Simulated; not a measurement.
# Run report: Ta₂PtS₄, single-point calculation

Ta₂PtS₄ (7 atoms in the cell), set up with DFT, PBE, plane waves, PAW.

The structure was made by a generator, so it may or may not be a known phase.

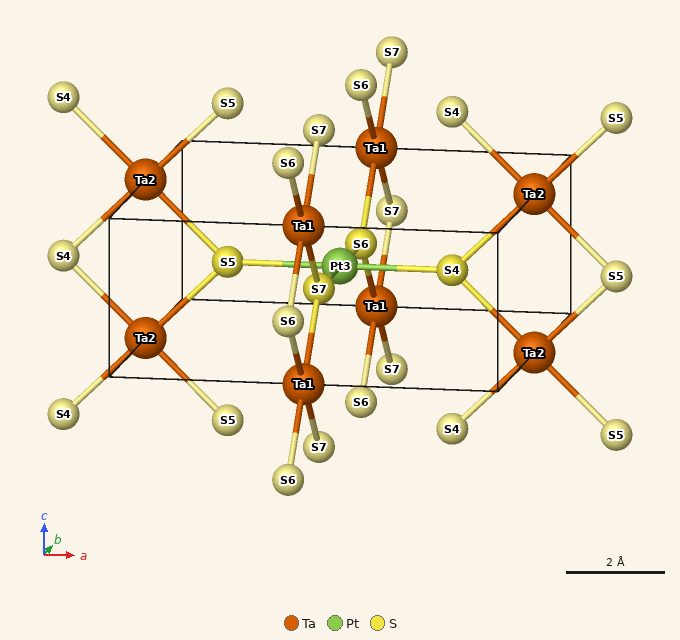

Fig. 1: The input geometry (ball-and-stick view of the cell of the calculation, seen slightly off an axis; neighbours outside the cell are drawn fainter; atoms are numbered from 1 in the order of the input). An atom can appear more than once, as a periodic image. Near neighbours in the periodic cell (some may lie outside the picture): Ta has 4 S at 2.39 Å; Pt has 4 S at 2.35 Å; S has 1 Pt at 2.35 Å and 2 Ta at 2.39 Å.

**The input**
```yaml
crystal:
  lattice:
    - [8.140425945, 0.0, 0.0]
    - [0.0, 8.140425945, 0.0]
    - [0.0, 0.0, 3.3285027224]
  atoms:
    - { symbol: Ta, position: [0.5, 0.0, 0.0], spin: 0.59 }
    - { symbol: Ta, position: [0.0, 0.5, 0.0], spin: 0.59 }
    - { symbol: Pt, position: [0.5, 0.5, 0.5] }
    - { symbol: S, position: [0.7889150244, 0.5, 0.5] }
    - { symbol: S, position: [0.2110849756, 0.5, 0.5] }
    - { symbol: S, position: [0.5, 0.7889150244, 0.5] }
    - { symbol: S, position: [0.5, 0.2110849756, 0.5] }
basis:
  ecutwfc: "520 ev"
kpoints:
  mp_grid: { grid: [6, 6, 12] }
hamiltonian:
  xc: pbe
scf:
  occupations: { method: gaussian, width: 0.1 }
  max_iter: 50
output:
  forces: true
  eigenvalues: true
  stress: true
magnetization:
  spin_polarized: true
```

Run on 1 thread of AMD EPYC (Zen 3), 24 GiB of memory available, shared host.

Launched with:
```bash
dft run input.yaml --threads 1 --pin off --max-ram 2560MiB --backend cpu --events-out ev --progress --plain --runs-dir out
```

**What the program printed**
```
Error: YAML parse error: error: line 15 column 12: unknown unit factor `ev` — a unit is read by its exact case: `eV` is a unit here, `ev` is not
  --> <input>:15:12
   |
13 |     - { symbol: S, position: [0.5, 0.2110849756, 0.5] }
14 | basis:
15 |   ecutwfc: "520 ev"
   |            ^ unknown unit factor `ev` — a unit is read by its exact case: `eV` is a unit here, `ev` is not
16 | kpoints:
17 |   mp_grid: { grid: [6, 6, 12] }
   |
```

**What the run reported**

```csv
quantity,value
outcome,refused by the program
space group (tolerance 0.01 Å),P4/mmm (123)
```

**What went wrong**

A setting was made wrong on purpose: a cutoff in the wrong unit (`basis.ecutwfc`). The program refused the input: “YAML parse error: error: line 15 column 12: unknown unit factor `ev` — a unit is read by its exact case: `eV` is a unit here, `ev` is not --> <input>:15:12 | 13 | - { symbol: S, position: [0.5, 0.2110849756, 0.5] } 14 | basis: 15 | ecutwfc: "520 ev" | ^ unknown unit factor `ev` — a unit is read by its exact case: `eV` …”

The run behind this (7 atoms in its input) lasted 0.03 s of wall time on one thread of AMD EPYC 7B13 (Zen 3). The machine was shared with other jobs. The program was a development build.
